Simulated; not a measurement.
# C3H11NO3Zr (SMILES CC(C)[NH][Zr]([OH])([OH])[OH]): what the fields show

```yaml
atoms:
  - { symbol: C, position_ang: [1.0766, -1.8865, 1.2071] }
  - { symbol: C, position_ang: [1.0466, -0.9186, 0.0322] }
  - { symbol: C, position_ang: [1.6213, 0.4317, 0.4262] }
  - { symbol: N, position_ang: [-0.3013, -0.7459, -0.4745] }
  - { symbol: Zr, position_ang: [-1.4565, 0.9072, -0.7948] }
  - { symbol: O, position_ang: [-1.9722, 1.7228, 0.8908] }
  - { symbol: O, position_ang: [-0.4701, 2.2264, -1.8230] }
  - { symbol: O, position_ang: [-3.0101, 0.2128, -1.7141] }
  - { symbol: H, position_ang: [2.0985, -2.0447, 1.5635] }
  - { symbol: H, position_ang: [0.6661, -2.8592, 0.9228] }
  - { symbol: H, position_ang: [0.4759, -1.4954, 2.0331] }
  - { symbol: H, position_ang: [1.6894, -1.3328, -0.7610] }
  - { symbol: H, position_ang: [1.6336, 1.1183, -0.4246] }
  - { symbol: H, position_ang: [1.0235, 0.8814, 1.2273] }
  - { symbol: H, position_ang: [2.6450, 0.3303, 0.7922] }
  - { symbol: H, position_ang: [-0.7232, -1.6420, -0.6935] }
  - { symbol: H, position_ang: [-2.0651, 1.7385, 1.8383] }
  - { symbol: H, position_ang: [-0.1532, 3.0968, -2.0428] }
  - { symbol: H, position_ang: [-3.8248, 0.2589, -2.2051] }
```

Geometry: PBE0-D4/def2-TZVP; core potentials replace the inner electrons of Zr.

Computed with RKS PBE0-D4/def2-TZVPP.

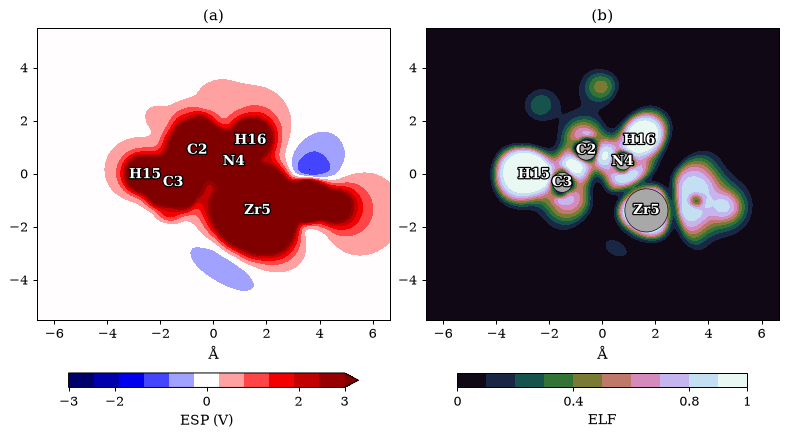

Figure 1. (a) electrostatic potential; (b) ELF on the plane of atoms Zr5, N4 and H16. Grey discs cover the atomic cores in the ELF map.

Read the bonding off the picture.

The plane passes through C, N, Zr and H nuclei. C–N (1.45 Å): the ELF peaks at about 0.90 between the atoms (localised, covalent bonding). C–C (1.52 Å): the ELF peaks at about 0.95 between the atoms, as expected for a shared electron pair. Zr–N (2.04 Å): the ELF peaks at about 0.90 in the valence shell of N, 0.6 Å from its nucleus, and drops to about 0.30 between the two atoms. N–H (1.01 Å): the ELF climbs to about 1 towards the hydrogen, as it does in any bond to H (a covalent bond by its length). C–H (1.09 Å): the ELF climbs to about 1 towards the hydrogen (an ordinary covalent bond to hydrogen). In this plane, outside the dense part of the molecule, the potential is most negative (−1.4 V) near O8, which lies off the plane.

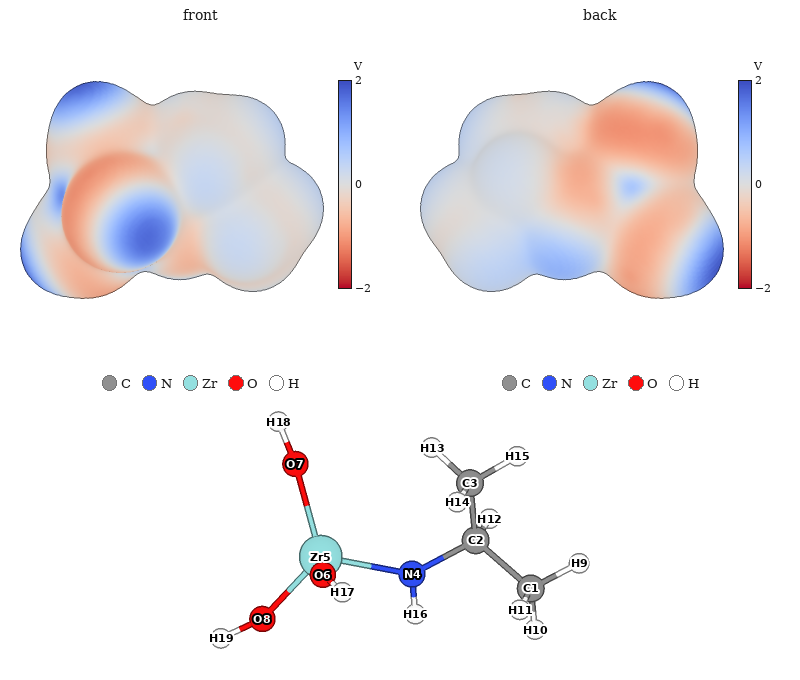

Figure 2. The electrostatic potential painted on the density surface at 0.001 e/bohr³, seen from the front and from behind; the colour scale runs from red (negative) to blue (positive). The bare structure is drawn below in the same view.

Describe the electrostatic potential map.

The most negative region (about −1.0 V) lies over O6 and O7, the most positive (about +1.7 V) over H17, H18 and H19.

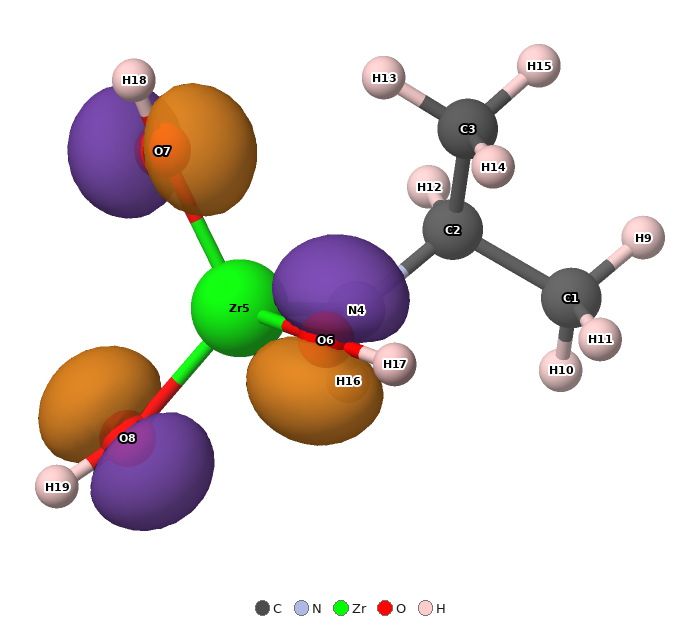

Figure 3. The HOMO−1 at ±0.15 Å⁻³ᐟ² (orange and purple are the two phases), seen at a tilt.

What is the character of this orbital?

It lies mainly on O6 (about 35 %), O7 (about 25 %) and O8 (about 25 %); largely a combination of lone pairs on O6, O7 and O8. Its energy is −8.48 eV.

Timing: the PBE0-D4/def2-TZVPP single point behind this (19 atoms in its input) took 3.9 s on one NVIDIA H100 GPU, with 4 threads of AMD EPYC 7R13. Launch command: `dft run in.yaml --threads 4 --pin off --events-out ev --progress --plain --max-ram 66560MiB --backend cuda --devices 0, --max-vram 37GiB`. The host and GPU were shared with other jobs. The program was a development build.
